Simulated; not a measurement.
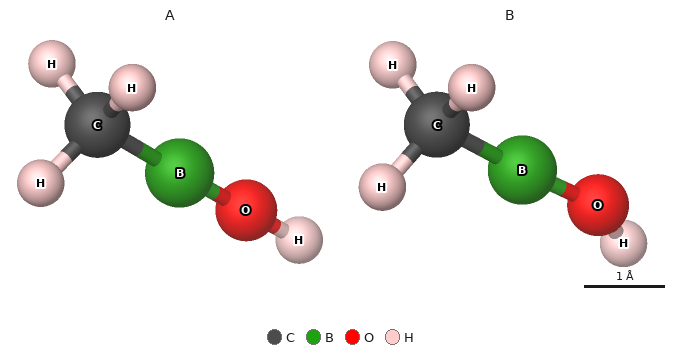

Two geometries of CH4BO (charge +1), drawn at one scale. One is the start of a relaxation, the other its converged end. Style: ball-and-stick. Shown from a free direction.

The calculation used RKS PBE0-D4/def2-TZVP. Set-up: force threshold 0.005 eV/Å; at most 200 steps.

Q: Which of the two is the end point?

A: Structure B is the relaxed one. After 22 accepted moves (23 points after the start) the energy has fallen by 0.043 eV. The largest force component goes from 1.6 to 0.0044 eV/Å. The line search rejected the trial step at point 15 of the run, counted from 0. The forces were under the threshold at step 5 (counted from 0), but the run went on from there. The atom that moves furthest after the best rigid fit is an H atom (0.22 Å). Largest moves by element: H 0.22 Å, O 0.20 Å, B 0.07 Å, C 0.01 Å. Some distances before and after: B–O 1.207 → 1.236 Å, B–C 1.500 → 1.488 Å, H–O 0.959 → 0.965 Å, C–H 1.092 → 1.097 Å. Among the angles between lasting bonds that change: B–O–H 179.9° → 148.6°, C–B–O 179.1° → 175.9°, B–C–H 111.9° → 109.3°. The run took 34 s on 2 threads of Intel Xeon, on a shared host.
